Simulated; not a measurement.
# Pd/AlN/Pd, plane by plane

A film of AlN between Pd on both sides, with empty space beyond the electrodes. The atoms were relaxed with PBE.

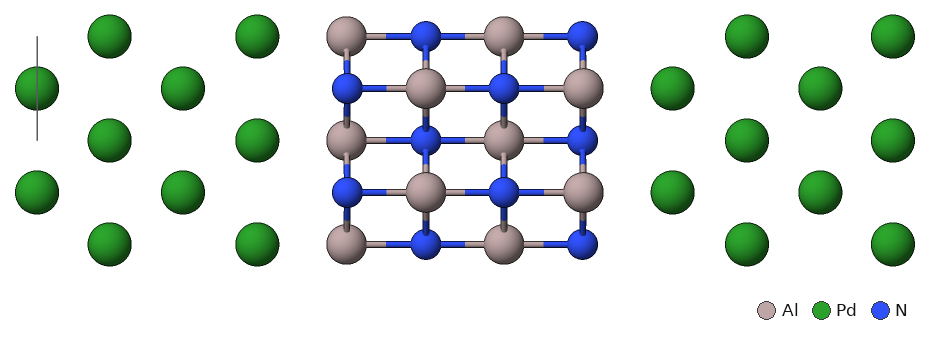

AlN has the rock-salt structure here. Left to right the picture shows four planes of Pd, four planes that hold Al and N, and four planes of Pd. From its first to its last plane the AlN film measures 6.33 Å. On both sides the electrode's nearest plane stands 2.40 Å away. To share one net in the plane, the materials are stretched (+) or compressed (−) along the interface: AlN by −3.2 %.

| plane | atoms | distance to the next (Å) |
| --- | --- | --- |
| 1 | 1 Pd | 1.95 |
| 2 | 1 Pd | 1.97 |
| 3 | 1 Pd | 1.99 |
| 4 | 1 Pd | 2.40 |
| 5 | 1 N and 1 Al | 2.12 |
| 6 | 1 N and 1 Al | 2.09 |
| 7 | 1 N and 1 Al | 2.12 |
| 8 | 1 N and 1 Al | 2.40 |
| 9 | 1 Pd | 1.99 |
| 10 | 1 Pd | 1.97 |
| 11 | 1 Pd | 1.95 |
| 12 | 1 Pd |  |

Cost of the run (relaxation of atoms, PBE, AlPd2N, 16 atoms, k-mesh 8×8×1, cutoff 420 eV): 80 s of wall time on 4 threads of Arm Neoverse V1, shared host.
